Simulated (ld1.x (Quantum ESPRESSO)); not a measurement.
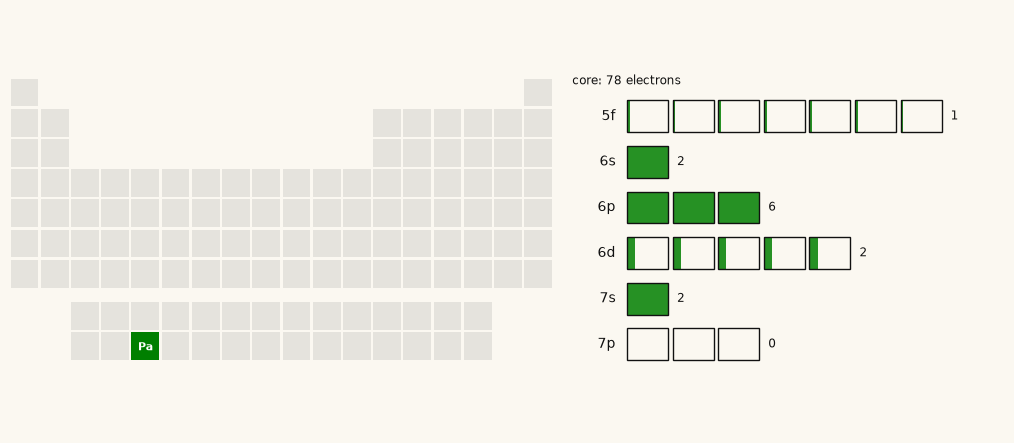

*Left, the place of protactinium in the periodic table; right, the valence shells of the reference configuration: a box for each of the 2l + 1 orbitals, shaded by the share of the shell that is filled, with the electron count at the right.*

## Pa: pseudopotential generation (part 1 of 2)

Protactinium (Pa, Z = 91), core [Xe] 4f14 5d10, reference valence 5f1 6s2 6p6 6d2 7s2 7p0, valence charge 13. Computed at this level: PAW potential, LDA (PZ), non-relativistic, made with ld1.x (Quantum ESPRESSO) 7.5.

**Log**
```
     Program LD1 v.7.5
     --------------------------- All-electron run ----------------------------

     Pa

     atomic number is 91.00
     dft =PZ   lsd =0 sic =0 latt =0  beta=0.20 tr2=1.0E-14
     Exchange-correlation= PZ
                           (   1   1   0   0   0   0   0)
     mesh =1291 r(mesh) = 100.90107 a.u. xmin = -7.00 dx = 0.01250
     1 Ry =  13.60569312 eV

     n l     nl                  e(Ry)          e(Ha)          e(eV)
     1 0     1S 1( 2.00)     -7213.0506     -3606.5253    -98138.5524
     2 0     2S 1( 2.00)     -1248.1481      -624.0740    -16981.9195
     2 1     2P 1( 6.00)     -1207.3424      -603.6712    -16426.7302
     3 0     3S 1( 2.00)      -313.3660      -156.6830     -4263.5613
     3 1     3P 1( 6.00)      -293.4030      -146.7015     -3991.9511
     4 0     4S 1( 2.00)       -78.5488       -39.2744     -1068.7104
     4 1     4P 1( 6.00)       -69.3855       -34.6928      -944.0380
     3 2     3D 1(10.00)      -255.9917      -127.9958     -3482.9440
     5 0     5S 1( 2.00)       -17.3195        -8.6598      -235.6441
     5 1     5P 1( 6.00)       -13.8057        -6.9029      -187.8361
     4 2     4D 1(10.00)       -52.2861       -26.1431      -711.3891
     6 0     6S 1( 2.00)        -2.7548        -1.3774       -37.4807
     5 2     5D 1(10.00)        -7.6857        -3.8428      -104.5689
     4 3     4F 1(14.00)       -28.6351       -14.3176      -389.6005
     6 1     6P 1( 6.00)        -1.7472        -0.8736       -23.7725
     5 3     5F 1( 1.00)        -0.9034        -0.4517       -12.2908
     6 2     6D 1( 2.00)        -0.3506        -0.1753        -4.7704
     7 0     7S 1( 2.00)        -0.2750        -0.1375        -3.7416
     7 1     7P 1( 0.00)        -0.1138        -0.0569        -1.5487

     final scf error:  4.8E-15 reached in  46 iterations

     Etot =  -50002.083555 Ry,  -25001.041777 Ha, -680313.004359 eV

     Ekin =   49988.032242 Ry,   24994.016121 Ha,  680121.826512 eV
     Encl = -118608.119032 Ry,  -59304.059516 Ha,-1613745.669448 eV
     Eh   =   19452.359576 Ry,    9726.179788 Ha,  264662.834914 eV
     Exc  =    -834.356341 Ry,    -417.178171 Ha,  -11351.996337 eV

     normalization and overlap integrals

     s(1S/1S) =  1.000000  <r> =   0.0166  <r2> =    0.0004  r(max) =   0.0110
     s(2S/2S) =  1.000000  <r> =   0.0696  <r2> =    0.0057  r(max) =   0.0594
     s(2P/2P) =  1.000000  <r> =   0.0587  <r2> =    0.0042  r(max) =   0.0463
     s(3S/3S) =  1.000000  <r> =   0.1735  <r2> =    0.0343  r(max) =   0.1615
     s(3P/3P) =  1.000000  <r> =   0.1646  <r2> =    0.0313  r(max) =   0.1517
     s(4S/4S) =  1.000000  <r> =   0.3714  <r2> =    0.1551  r(max) =   0.3549
     s(4P/4P) =  1.000000  <r> =   0.3710  <r2> =    0.1559  r(max) =   0.3505
     s(3D/3D) =  1.000000  <r> =   0.1427  <r2> =    0.0237  r(max) =   0.1181
     s(5S/5S) =  1.000000  <r> =   0.7698  <r2> =    0.6614  r(max) =   0.7328
     s(5P/5P) =  1.000000  <r> =   0.8038  <r2> =    0.7241  r(max) =   0.7514
     s(4D/4D) =  1.000000  <r> =   0.3678  <r2> =    0.1553  r(max) =   0.3376
     s(6S/6S) =  1.000000  <r> =   1.6905  <r2> =    3.1885  r(max) =   1.5514
     s(5D/5D) =  1.000000  <r> =   0.8974  <r2> =    0.9128  r(max) =   0.8099
     s(4F/4F) =  1.000000  <r> =   0.3561  <r2> =    0.1482  r(max) =   0.2870
     s(6P/6P) =  1.000000  <r> =   1.8941  <r2> =    4.0292  r(max) =   1.6932
     s(5F/5F) =  1.000000  <r> =   1.3081  <r2> =    2.0532  r(max) =   1.0270
     s(6D/6D) =  1.000000  <r> =   2.8178  <r2> =    9.2848  r(max) =   2.2572
     s(7S/7S) =  1.000000  <r> =   4.5246  <r2> =   23.0516  r(max) =   3.9124
     s(7P/7P) =  1.000000  <r> =   5.8227  <r2> =   38.5367  r(max) =   4.8995

     ------------------------ End of All-electron run ------------------------

     --------------------- Generating PAW atomic setup --------------------

      Generating local potential from pseudized AE potential:
      Matching radius rcloc =   2.7500

      Local pseudo, rcloc= 2.757 Estimated cut-off energy=     3.30 Ry

      Computing core charge for nlcc:

       r > 0.95 : true rho core
      Core charge pseudized with two Bessel functions
      Integrated core pseudo-charge :  30.22
      Wfc-us  6S rcutus= 2.898  Estimated cut-off energy=     6.79 Ry
      Wfc-us  7S rcutus= 2.898  Estimated cut-off energy=    13.71 Ry
      Wfc-us  6P rcutus= 2.757  Estimated cut-off energy=    11.20 Ry
      Wfc-us  7P rcutus= 2.757  Estimated cut-off energy=    20.16 Ry
      Wfc-us  6D rcutus= 3.284  Estimated cut-off energy=    10.79 Ry
      Wfc-us  6D rcutus= 3.284  Estimated cut-off energy=    19.93 Ry
      Wfc-us  5F rcutus= 1.631  Estimated cut-off energy=    59.63 Ry
      Wfc-us  5F rcutus= 1.631  Estimated cut-off energy=   103.03 Ry

     Required augmentation: PSQ   radius:    1.150000

     Q pseudized with Bessel functions
     Expected ecutrho=     416.1021 due to l1=  3   l2=  3

     Estimated PAW energy = -901.949498 Ryd

     The PAW screened D coefficients
     3.91218     2.81864     0.00000     0.00000     0.00000     0.00000
     0.00000     0.00000
     2.81864     1.64681     0.00000     0.00000     0.00000     0.00000
     0.00000     0.00000
     0.00000     0.00000     0.78903     0.54157     0.00000     0.00000
     0.00000     0.00000
     0.00000     0.00000     0.54157     0.20215     0.00000     0.00000
     0.00000     0.00000
     0.00000     0.00000     0.00000     0.00000     0.07625     0.35237
     0.00000     0.00000
     0.00000     0.00000     0.00000     0.00000     0.35237    -0.08166
     0.00000     0.00000
     0.00000     0.00000     0.00000     0.00000     0.00000     0.00000
    -4.31070    -4.50611
     0.00000     0.00000     0.00000     0.00000     0.00000     0.00000
    -4.50611   -14.85016

     The PAW descreened D coefficients (US)
     0.12989    -0.41097     0.00000     0.00000     0.00000     0.00000
     0.00000     0.00000
    -0.41097    -0.70085     0.00000     0.00000     0.00000     0.00000
     0.00000     0.00000
     0.00000     0.00000     0.04102    -0.30233     0.00000     0.00000
     0.00000     0.00000
     0.00000     0.00000    -0.30233    -0.33713     0.00000     0.00000
     0.00000     0.00000
     0.00000     0.00000     0.00000     0.00000     0.41079    -0.36325
     0.00000     0.00000
     0.00000     0.00000     0.00000     0.00000    -0.36325    -3.70589
     0.00000     0.00000
     0.00000     0.00000     0.00000     0.00000     0.00000     0.00000
    -2.33307    -4.70275
     0.00000     0.00000     0.00000     0.00000     0.00000     0.00000
    -4.70275   -17.74738

     ------------------- End of pseudopotential generation -------------------

     --------------------------- All-electron run ----------------------------

     Pa

     atomic number is 91.00
     dft = SLA  PZ   NOGX NOGC   lsd =0 sic =0 latt =0  beta=0.20 tr2=1.0E-14
     Exchange-correlation=  SLA  PZ   NOGX NOGC
                           (   1   1   0   0   0   0   0)
     mesh =1291 r(mesh) = 100.90107 a.u. xmin = -7.00 dx = 0.01250
     1 Ry =  13.60569312 eV

     n l     nl                  e(Ry)          e(Ha)          e(eV)
     1 0     1S 1( 2.00)     -7213.0506     -3606.5253    -98138.5524
     2 0     2S 1( 2.00)     -1248.1481      -624.0740    -16981.9195
     2 1     2P 1( 6.00)     -1207.3424      -603.6712    -16426.7302
     3 0     3S 1( 2.00)      -313.3660      -156.6830     -4263.5613
     3 1     3P 1( 6.00)      -293.4030      -146.7015     -3991.9511
     4 0     4S 1( 2.00)       -78.5488       -39.2744     -1068.7104
     4 1     4P 1( 6.00)       -69.3855       -34.6928      -944.0380
     3 2     3D 1(10.00)      -255.9917      -127.9958     -3482.9440
     5 0     5S 1( 2.00)       -17.3195        -8.6598      -235.6441
     5 1     5P 1( 6.00)       -13.8057        -6.9029      -187.8361
     4 2     4D 1(10.00)       -52.2861       -26.1431      -711.3891
     6 0     6S 1( 2.00)        -2.7548        -1.3774       -37.4807
     5 2     5D 1(10.00)        -7.6857        -3.8428      -104.5689
     4 3     4F 1(14.00)       -28.6351       -14.3176      -389.6005
     6 1     6P 1( 6.00)        -1.7472        -0.8736       -23.7725
     5 3     5F 1( 1.00)        -0.9034        -0.4517       -12.2908
     6 2     6D 1( 2.00)        -0.3506        -0.1753        -4.7704
     7 0     7S 1( 2.00)        -0.2750        -0.1375        -3.7416
     7 1     7P 1( 0.00)        -0.1138        -0.0569        -1.5487

     final scf error:  4.8E-15 reached in  46 iterations

     Etot =  -50002.083555 Ry,  -25001.041777 Ha, -680313.004359 eV

     Ekin =   49988.032242 Ry,   24994.016121 Ha,  680121.826512 eV
     Encl = -118608.119032 Ry,  -59304.059516 Ha,-1613745.669448 eV
     Eh   =   19452.359576 Ry,    9726.179788 Ha,  264662.834914 eV
     Exc  =    -834.356341 Ry,    -417.178171 Ha,  -11351.996337 eV

     normalization and overlap integrals

     s(1S/1S) =  1.000000  <r> =   0.0166  <r2> =    0.0004  r(max) =   0.0110
     s(2S/2S) =  1.000000  <r> =   0.0696  <r2> =    0.0057  r(max) =   0.0594
     s(2P/2P) =  1.000000  <r> =   0.0587  <r2> =    0.0042  r(max) =   0.0463
     s(3S/3S) =  1.000000  <r> =   0.1735  <r2> =    0.0343  r(max) =   0.1615
     s(3P/3P) =  1.000000  <r> =   0.1646  <r2> =    0.0313  r(max) =   0.1517
     s(4S/4S) =  1.000000  <r> =   0.3714  <r2> =    0.1551  r(max) =   0.3549
     s(4P/4P) =  1.000000  <r> =   0.3710  <r2> =    0.1559  r(max) =   0.3505
     s(3D/3D) =  1.000000  <r> =   0.1427  <r2> =    0.0237  r(max) =   0.1181
     s(5S/5S) =  1.000000  <r> =   0.7698  <r2> =    0.6614  r(max) =   0.7328
     s(5P/5P) =  1.000000  <r> =   0.8038  <r2> =    0.7241  r(max) =   0.7514
     s(4D/4D) =  1.000000  <r> =   0.3678  <r2> =    0.1553  r(max) =   0.3376
     s(6S/6S) =  1.000000  <r> =   1.6905  <r2> =    3.1885  r(max) =   1.5514
     s(5D/5D) =  1.000000  <r> =   0.8974  <r2> =    0.9128  r(max) =   0.8099
     s(4F/4F) =  1.000000  <r> =   0.3561  <r2> =    0.1482  r(max) =   0.2870
     s(6P/6P) =  1.000000  <r> =   1.8941  <r2> =    4.0292  r(max) =   1.6932
     s(5F/5F) =  1.000000  <r> =   1.3081  <r2> =    2.0532  r(max) =   1.0270
     s(6D/6D) =  1.000000  <r> =   2.8178  <r2> =    9.2848  r(max) =   2.2572
     s(7S/7S) =  1.000000  <r> =   4.5246  <r2> =   23.0516  r(max) =   3.9124
     s(7P/7P) =  1.000000  <r> =   5.8227  <r2> =   38.5367  r(max) =   4.8995

     ------------------------ End of All-electron run ------------------------

     Computing logarithmic derivative in   3.56231
     Computing logarithmic derivative in   3.56231
     Computing the partial wave expansion
     R is outside the sphere for l=    0 j= 0.00
     R is outside the sphere for l=    0 j= 0.00
     R is outside the sphere for l=    1 j= 0.00
     R is outside the sphere for l=    1 j= 0.00
     R is outside the sphere for l=    2 j= 0.00
     R is outside the sphere for l=    2 j= 0.00
     R is outside the sphere for l=    3 j= 0.00
     R is outside the sphere for l=    3 j= 0.00

     ---------------------- Testing the pseudopotential ----------------------

     Pa

     atomic number is 91.00   valence charge is 13.00
     dft = SLA  PZ   NOGX NOGC   lsd =0 sic =0 latt =0  beta=0.20 tr2=1.0E-14
     mesh =1291 r(mesh) = 100.90107 xmin = -7.00 dx = 0.01250

     n l     nl             e AE (Ry)        e PS (Ry)    De AE-PS (Ry)
     4 3     5F   1( 1.00)       -0.90336       -0.90336       -0.00000
     1 0     6S   1( 2.00)       -2.75478       -2.75478       -0.00000
     2 1     6P   1( 6.00)       -1.74724       -1.74724       -0.00000
     3 2     6D   1( 2.00)       -0.35062       -0.35062       -0.00000
     2 0     7S   1( 2.00)       -0.27501       -0.27501        0.00000
     3 1     7P   1( 0.00)       -0.11382       -0.11382       -0.00000

     eps = 1.8E-16  iter =  3

     Etot =  -50002.083555 Ry,  -25001.041777 Ha, -680313.004359 eV
     Etotps =  -901.949498 Ry,    -450.974749 Ha,  -12271.648082 eV

     Ekin =     159.946489 Ry,      79.973245 Ha,    2176.182851 eV
     Encl =    -294.929795 Ry,    -147.464898 Ha,   -4012.724284 eV
     Ehrt =      67.390149 Ry,      33.695075 Ha,     916.889693 eV
     Ecxc =    -834.356342 Ry,    -417.178171 Ha,  -11351.996341 eV
     (Ecc =     -87.212632 Ry,     -43.606316 Ha,   -1186.588311 eV)

     ---------------------- End of pseudopotential test ----------------------
```

**Output of the test run (extracts)**
```
     ---------------------- Testing the pseudopotential ----------------------

     Pa

     atomic number is 91.00   valence charge is 13.00
     dft =SLA  PZ   NOGX NOGC   lsd =0 sic =0 latt =0  beta=0.20 tr2=1.0E-14
     mesh =1291 r(mesh) = 100.90107 xmin = -7.00 dx = 0.01250

     n l     nl             e AE (Ry)        e PS (Ry)    De AE-PS (Ry)
     4 3     5F   1( 1.00)       -0.90336       -0.90336       -0.00000
     1 0     6S   1( 2.00)       -2.75478       -2.75478       -0.00000
     2 1     6P   1( 6.00)       -1.74724       -1.74724       -0.00000
     3 2     6D   1( 2.00)       -0.35062       -0.35062       -0.00000
     2 0     7S   1( 2.00)       -0.27501       -0.27501        0.00000
     3 1     7P   1( 0.00)       -0.11382       -0.11382       -0.00000

     eps = 1.8E-16  iter =  3

     Etot =  -50002.083555 Ry,  -25001.041777 Ha, -680313.004358 eV
     Etotps =  -901.949498 Ry,    -450.974749 Ha,  -12271.648082 eV

     Ekin =     159.946489 Ry,      79.973245 Ha,    2176.182851 eV
     Encl =    -294.929795 Ry,    -147.464898 Ha,   -4012.724284 eV
     Ehrt =      67.390149 Ry,      33.695075 Ha,     916.889693 eV
     Ecxc =    -834.356342 Ry,    -417.178171 Ha,  -11351.996341 eV
     (Ecc =     -87.212632 Ry,     -43.606316 Ha,   -1186.588311 eV)

     ---------------------- End of pseudopotential test ----------------------

     ---------------------- Testing the pseudopotential ----------------------

     Pa

     atomic number is 91.00   valence charge is 13.00
     dft =SLA  PZ   NOGX NOGC   lsd =0 sic =0 latt =0  beta=0.20 tr2=1.0E-14
     mesh =1291 r(mesh) = 100.90107 xmin = -7.00 dx = 0.01250

     n l     nl             e AE (Ry)        e PS (Ry)    De AE-PS (Ry)
     4 3     5F   1( 2.00)       -0.63289       -0.62640       -0.00649  !
     1 0     6S   1( 2.00)       -2.57379       -2.57319       -0.00060
     2 1     6P   1( 6.00)       -1.59907       -1.59927        0.00020
     3 2     6D   1( 1.00)       -0.28520       -0.28612        0.00091
     2 0     7S   1( 2.00)       -0.25975       -0.25977        0.00002
     3 1     7P   1( 0.00)       -0.10929       -0.10920       -0.00009

     eps = 3.4E-15  iter = 19

     Etot =  -50002.532567 Ry,  -25001.266284 Ha, -680319.113483 eV
     Etotps =  -902.395101 Ry,    -451.197550 Ha,  -12277.710816 eV
     dEtot_ae =      -0.449012 Ry
     dEtot_ps =      -0.445603 Ry,   Delta E=      -0.003410 Ry

     Ekin =     165.212250 Ry,      82.606125 Ha,    2247.827176 eV
     Encl =    -301.677293 Ry,    -150.838647 Ha,   -4104.528673 eV
     Ehrt =      69.143416 Ry,      34.571708 Ha,     940.744095 eV
     Ecxc =    -835.073473 Ry,    -417.536737 Ha,  -11361.753415 eV
     (Ecc =     -87.212632 Ry,     -43.606316 Ha,   -1186.588311 eV)

     ---------------------- End of pseudopotential test ----------------------

     ---------------------- Testing the pseudopotential ----------------------

     Pa

     atomic number is 91.00   valence charge is 13.00
     dft =SLA  PZ   NOGX NOGC   lsd =0 sic =0 latt =0  beta=0.20 tr2=1.0E-14
     mesh =1291 r(mesh) = 100.90107 xmin = -7.00 dx = 0.01250

     n l     nl             e AE (Ry)        e PS (Ry)    De AE-PS (Ry)
     4 3     5F   1( 2.00)       -1.04175       -1.03531       -0.00644  !
     1 0     6S   1( 2.00)       -2.98229       -2.98175       -0.00053
     2 1     6P   1( 6.00)       -2.00592       -2.00620        0.00028
     3 2     6D   1( 1.00)       -0.67015       -0.67114        0.00099
     2 0     7S   1( 1.00)       -0.58961       -0.58969        0.00008
     3 1     7P   1( 0.00)       -0.40061       -0.40055       -0.00006

     eps = 6.2E-15  iter = 19

     Etot =  -50002.110957 Ry,  -25001.055478 Ha, -680313.377182 eV
     Etotps =  -901.973451 Ry,    -450.986726 Ha,  -12271.973984 eV
     dEtot_ae =      -0.027402 Ry
     dEtot_ps =      -0.023953 Ry,   Delta E=      -0.003449 Ry

     Ekin =     164.755870 Ry,      82.377935 Ha,    2241.617810 eV
     Encl =    -296.047988 Ry,    -148.023994 Ha,   -4027.938072 eV
     Ehrt =      64.106617 Ry,      32.053309 Ha,     872.214959 eV
     Ecxc =    -834.787951 Ry,    -417.393975 Ha,  -11357.868681 eV
     (Ecc =     -87.212632 Ry,     -43.606316 Ha,   -1186.588311 eV)

     ---------------------- End of pseudopotential test ----------------------

     ---------------------- Testing the pseudopotential ----------------------

     Pa

     atomic number is 91.00   valence charge is 13.00
     dft =SLA  PZ   NOGX NOGC   lsd =0 sic =0 latt =0  beta=0.20 tr2=1.0E-14
     mesh =1291 r(mesh) = 100.90107 xmin = -7.00 dx = 0.01250

     n l     nl             e AE (Ry)        e PS (Ry)    De AE-PS (Ry)
     4 3     5F   1( 2.00)       -1.51174       -1.50517       -0.00657  !
     1 0     6S   1( 2.00)       -3.45116       -3.45063       -0.00053
     2 1     6P   1( 6.00)       -2.47116       -2.47145        0.00029
     3 2     6D   1( 1.00)       -1.10156       -1.10254        0.00098
     2 0     7S   1( 0.00)       -0.93640       -0.93661        0.00022
     3 1     7P   1( 0.00)       -0.70504       -0.70511        0.00008

     eps = 3.4E-15  iter = 16

     Etot =  -50001.346690 Ry,  -25000.673345 Ha, -680302.978796 eV
     Etotps =  -901.209057 Ry,    -450.604529 Ha,  -12261.573873 eV
     dEtot_ae =       0.736865 Ry
     dEtot_ps =       0.740441 Ry,   Delta E=      -0.003575 Ry

     Ekin =     163.923664 Ry,      81.961832 Ha,    2230.295071 eV
     Encl =    -289.391540 Ry,    -144.695770 Ha,   -3937.372486 eV
     Ehrt =      58.745176 Ry,      29.372588 Ha,     799.268833 eV
     Ecxc =    -834.486357 Ry,    -417.243179 Ha,  -11353.765291 eV
     (Ecc =     -87.212632 Ry,     -43.606316 Ha,   -1186.588311 eV)

     ---------------------- End of pseudopotential test ----------------------

     ---------------------- Testing the pseudopotential ----------------------

     Pa

     atomic number is 91.00   valence charge is 13.00
     dft =SLA  PZ   NOGX NOGC   lsd =0 sic =0 latt =0  beta=0.20 tr2=1.0E-14
     mesh =1291 r(mesh) = 100.90107 xmin = -7.00 dx = 0.01250

     n l     nl             e AE (Ry)        e PS (Ry)    De AE-PS (Ry)
     4 3     5F   1( 2.00)       -2.22162       -2.21297       -0.00865  !
     1 0     6S   1( 2.00)       -4.15018       -4.14818       -0.00200
     2 1     6P   1( 6.00)       -3.15325       -3.15221       -0.00104
     3 2     6D   1( 0.00)       -1.70786       -1.70770       -0.00016
     2 0     7S   1( 0.00)       -1.39878       -1.39880        0.00002
     3 1     7P   1( 0.00)       -1.11685       -1.11683       -0.00002

     eps = 1.6E-15  iter = 11

     Etot =  -49999.946611 Ry,  -24999.973305 Ha, -680283.929751 eV
     Etotps =  -899.808518 Ry,    -449.904259 Ha,  -12242.518563 eV
     dEtot_ae =       2.136944 Ry
     dEtot_ps =       2.140980 Ry,   Delta E=      -0.004036 Ry

     Ekin =     162.405396 Ry,      81.202698 Ha,    2209.637977 eV
     Encl =    -279.719895 Ry,    -139.859947 Ha,   -3805.783048 eV
     Ehrt =      51.362066 Ry,      25.681033 Ha,     698.816512 eV
     Ecxc =    -833.856085 Ry,    -416.928043 Ha,  -11345.190004 eV
     (Ecc =     -87.212632 Ry,     -43.606316 Ha,   -1186.588311 eV)

     ---------------------- End of pseudopotential test ----------------------
```

(Continued in part 2.) Outcome of the run: generated, but the overlap operator is not positive, so unusable.

Run time: the run behind this took 2.3 s of wall time on one thread (processor not recorded).
